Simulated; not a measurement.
The calculation's input:

```
basis:
  gaussian: {orbitals: def2-TZVPD}
crystal:
  periodic: [false, false, false]
  atoms:
    - {symbol: Br, position_ang: [-0.225481, 0.856200, -2.074340]}
    - {symbol: "N", position_ang: [-0.555757, -0.866175, 0.687512]}
    - {symbol: Si, position_ang: [0.517200, 0.076668, -0.076794]}
    - {symbol: H, position_ang: [-0.513931, -1.351373, 1.578422]}
magnetization: {spin_polarized: true, initial_magnetization: 1}
hamiltonian: {xc: {name: PBE0}}
output: {forces: true, orbitals: {seedname: orbitals}}
```

Command:

```sh
dft run input.yaml --threads 1 --pin off --max-ram 2610MiB --events-out events.jsonl --progress --plain --runs-dir runs
```

Geometry: B3LYP/6-31G*.

Theory: isolated molecule in a Gaussian basis; Kohn-Sham density functional theory, functional PBE0.

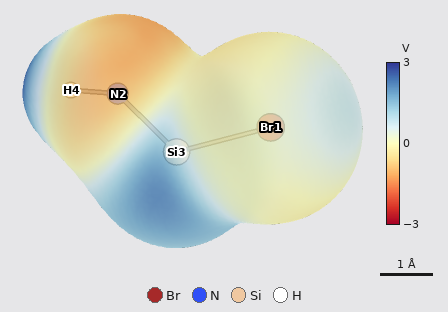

BrHNSi (SMILES N=[Si]Br) (doublet). The molecular electrostatic potential painted on the density surface at 0.004 e/bohr³, seen at a tilt; red is negative and blue positive.

Question: Describe the electrostatic potential map.

Answer: The most negative region (about −1.2 V) lies over N2, the most positive (about +2.8 V) over H4. Br1 shows a σ-hole: about +0.8 V at the tip opposite its bond, against about −0.1 V on its flanks. N2 is a likely acceptor of a hydrogen bond.

Cost: the run behind this (4 atoms in its input) took 12 s on one thread of Arm Neoverse V1. The host was shared, and the program was a development build.
